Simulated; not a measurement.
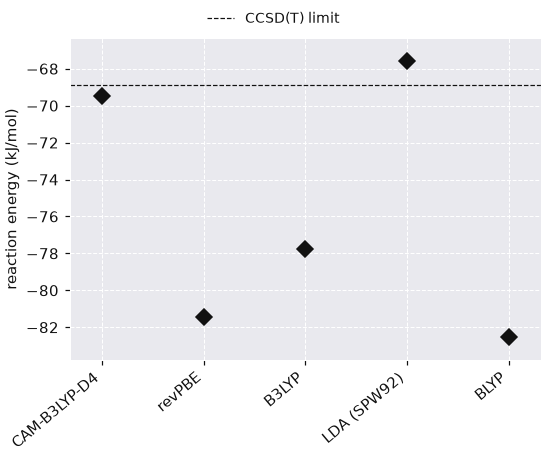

Electronic reaction energy of Si₂H₆O₂ (O[SiH](O)[SiH3]) + H ([H]) [doublet] → Si₂H₅O₂ (O[SiH](O)[SiH2]) [doublet] + H₂ ([H][H]) (SMILES in brackets) at several levels (functionals in def2-TZVPP unless a basis is named), isolated molecules at PBE0-D4 triple-zeta geometries, minima by their frequencies, no zero-point or thermal terms. The line is frozen-core CCSD(T) at the basis limit (MP2 extrapolated from triple and quadruple zeta, plus CCSD(T) less MP2 in a smaller set). No dispersion term is added to revPBE, B3LYP and BLYP.

### What do zero-point energy and temperature add?

Zero-point change 1.8 kJ/mol; at 298.15 K and 1 bar the CCSD(T) limit plus thermal terms gives an enthalpy of reaction of −64.7 and a free energy of −70.8 kJ/mol (harmonic PBE0-D4 modes, ideal gas).

### Give the values.

| level | kJ/mol | less CCSD(T) limit |
| --- | --- | --- |
| CAM-B3LYP-D4 | −69.5 | −0.6 |
| revPBE | −81.5 | −12.6 |
| B3LYP | −77.8 | −8.9 |
| LDA (SPW92) | −67.6 | 1.3 |
| BLYP | −82.5 | −13.7 |
| CCSD(T) limit | −68.9 | 0.0 |
